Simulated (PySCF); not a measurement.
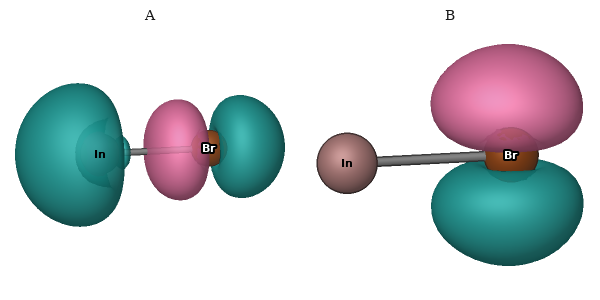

Figure. InBr. Two frontier orbitals, each drawn at the value that holds 80 % of its norm (teal and pink are the two phases), in no order; of a degenerate pair one member is drawn.

Core potentials replace the inner electrons of In.

Theory: PBE0/cc-pVDZ(-PP), non-relativistic Hamiltonian with scalar-relativistic core potentials where named, at a bond length of 2.590 Å (PySCF).

Q: Label each orbital by symmetry, say whether it is occupied, and order them by energy.

A: Orbital B: π, occupied, −7.63 eV; mainly on Br (95 %).
Orbital A: σ, occupied, −7.07 eV; shared between the atoms (In 55 %, Br 45 %).
